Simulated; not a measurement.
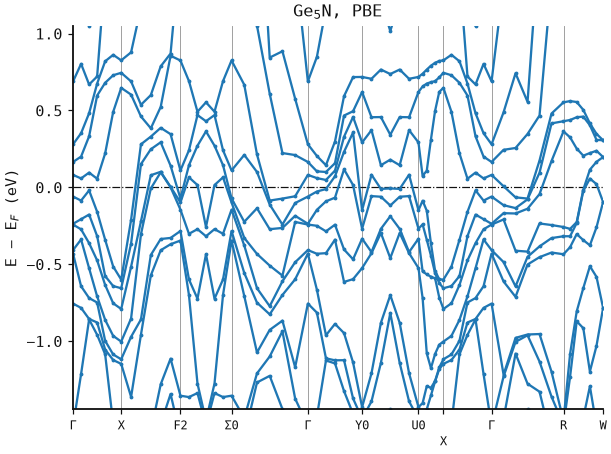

Band structure. Energies are counted from the Fermi level. The path runs straight from each named point to the next. The path has few k points, so lines between them are rough.

System: Ge₅N, space group Imma, 12 atoms in the cell, cell charge −1 e; a = 4.46 Å, b = 7.64 Å, c = 7.69 Å, α = 60.19°, β = 73.12°, γ = 90.00°.

Level of theory: DFT with PBE, PAW plane waves, no spin polarisation, 8×4×8 k mesh, 420 eV cutoff.

### Is there a gap at the Fermi level?

A metal: bands cross the Fermi level along this path.

### Which levels at Γ lie nearest to the Fermi level?

At Γ the nearest levels lie 0.06 eV below and 0.08 eV above the Fermi level.

The structure was built from a prototype or by substitution, so it need not be a known phase. The electron count is odd and the run has no spin polarisation, so a magnetic state may lie lower. The atoms aren't at rest in this cell (largest force 3.6 eV/Å), so the relaxed material can differ. The cell carries a charge of -1 e on a uniform background.

Cost: the run behind this (12 atoms in its input) took 2.8 min (wall time) on one thread (processor not recorded). The program was a development build.
